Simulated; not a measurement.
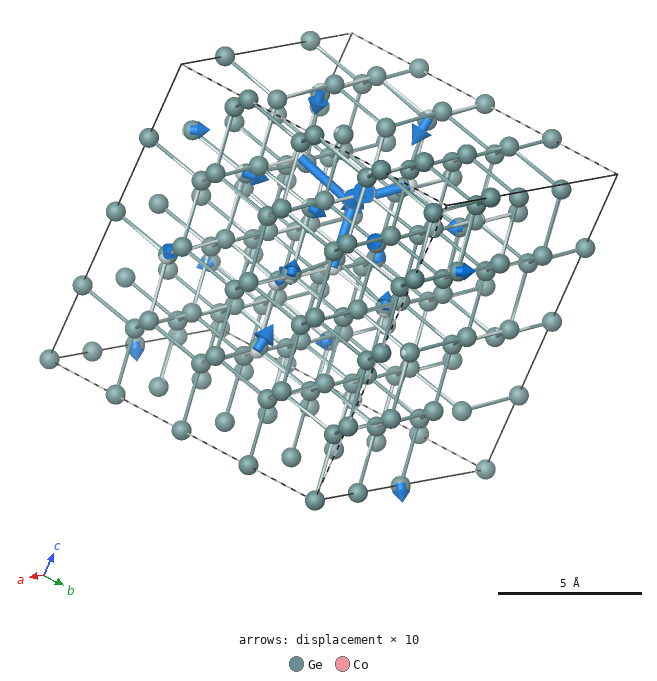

This is a relaxation of a defect cell of composition Ge$_{127}$Co (cell charge −1). The starting structure is drawn faded, the final one solid; blue arrows show the displacements, magnified 10 times.

A ball-and-stick model of the cell of the calculation (origin shifted), seen from a free direction.

Theory: DFT, PBEsol, PAW, plane waves. Settings: plane-wave cutoff 420 eV; k-point mesh 1 × 1 × 1; mesh shifted by (0.25, 0.25, 0.25); no spin polarisation; atoms relaxed in a fixed cell; force threshold 0.03 eV/Å; at most 80 steps.

**What happened in the run?**

The largest moves, 0.30 Å, are those of Ge atoms. By element the largest moves are Ge 0.30 Å, Co 0.09 Å. The cell doesn't change. Among the contacts that change: Co–Ge 2.496 → 2.237 Å, Co–Ge 2.441 → 2.241 Å, Co–Ge 2.419 → 2.237 Å, Ge–Ge 2.426 → 2.521 Å. Bond angles that change, for instance: Ge–Ge–Co 109.3° → 121.2°, Ge–Ge–Co 109.9° → 121.2°, Ge–Ge–Ge 108.4° → 116.6°. The energy falls by 1.845 eV per cell of the calculation in 4 geometry steps. The largest force component goes from 1.2 to 0.0084 eV/Å. Cost: 14 s on 1 × NVIDIA GB200 with 8 threads of Arm Neoverse-V2, peak memory 3 GiB.

Limits of the set-up: an element that often carries a moment was run without spin polarisation; the cell is charged, on a uniform background, and energies carry no finite-size correction.
